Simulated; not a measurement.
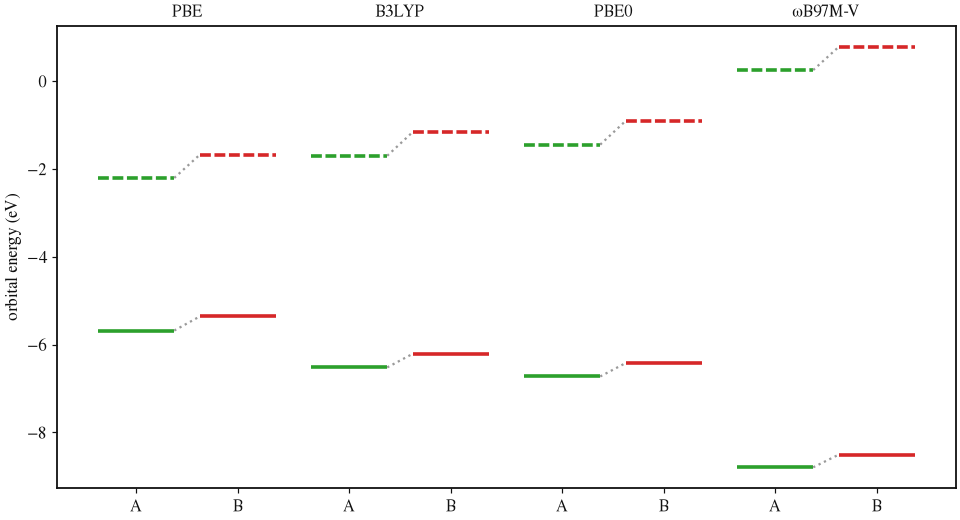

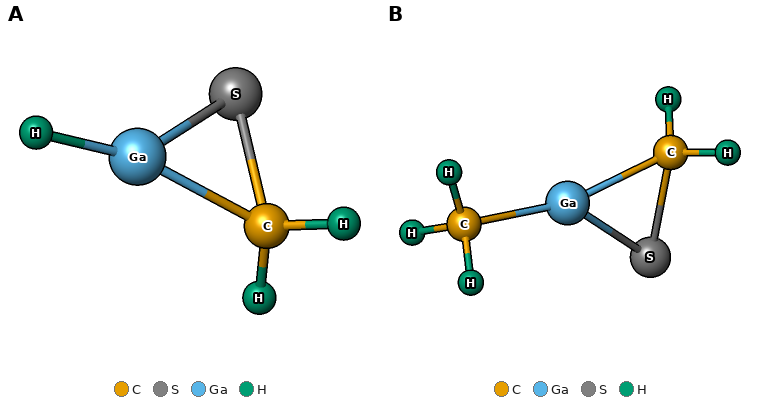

One change: A, CH₃GaS (SMILES [CH2]1[S][GaH]1), becomes B, C₂H₅GaS (SMILES [CH3][Ga]1[CH2][S]1). H on Ga is replaced by CH₃. HOMO (solid) and LUMO (dashed) computed in def2-TZVPP at PBE0-D4/def2-TZVP geometries, both minima by their frequencies, gas phase. Empty levels above zero depend strongly on the basis.

**What does the change do to HOMO and LUMO?**

PBE: the HOMO rises by 0.32 eV, the LUMO rises by 0.53 eV, and the separation goes from 3.48 to 3.68 eV. B3LYP: the HOMO rises by 0.31 eV, the LUMO rises by 0.54 eV, and the separation goes from 4.82 to 5.05 eV. PBE0: the HOMO rises by 0.31 eV, the LUMO rises by 0.54 eV, and the separation goes from 5.28 to 5.52 eV. ωB97M-V: the HOMO rises by 0.29 eV, the LUMO rises by 0.53 eV, and the separation goes from 9.05 to 9.29 eV.

**Do the functionals agree on the effect?**

They agree on the direction for both levels; the HOMO shift lies between 0.29 and 0.32 eV and the LUMO shift between 0.53 and 0.54 eV, while the separations themselves differ by up to 5.6 eV between functionals.
